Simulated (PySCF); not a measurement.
```xyz
10
charge 0, multiplicity 1
C     1.4535    1.7316    0.8396
C     1.1540    0.6765    0.3137
Si    0.6547   -0.9032   -0.4487
F     1.3780   -1.0352   -1.8986
C    -1.1819   -0.9200   -0.6547
C    -1.8868    0.1757   -0.4863
S    -2.6671    1.5002   -0.2606
H     1.7222    2.6641    1.3046
H     1.1134   -2.0677    0.3475
H    -1.6953   -1.8491   -0.9316
```

Describe the molecule in this file.

It has 10 atoms: 4 carbon, 3 hydrogen, 1 fluorine, 1 sulfur and 1 silicon (C₄H₃FSSi). As SMILES it reads `C#C[Si@H](F)C=C=S`. It has no ring. Among its groups: alkyne, Si–H bond. This geometry has C1 symmetry. Coordination: 3 C linear; 1 Si tetrahedral; 1 C trigonal planar.

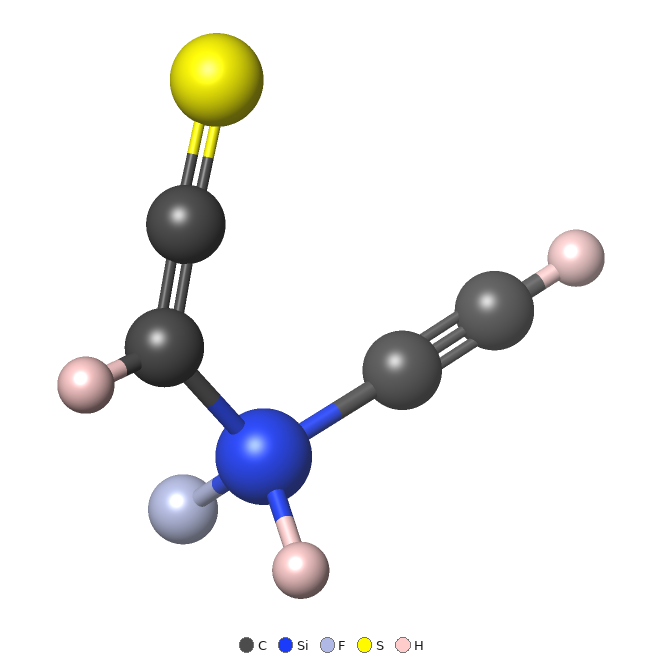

The picture comes from a calculation with PySCF.

Run time: the wB97X-D/pcSseg-1 NMR shielding run behind this (10 atoms in its input) needed 18 s of wall time on one thread of Arm Neoverse V1, with a peak memory of 0.88 GiB. The host was shared, so the time is rough.
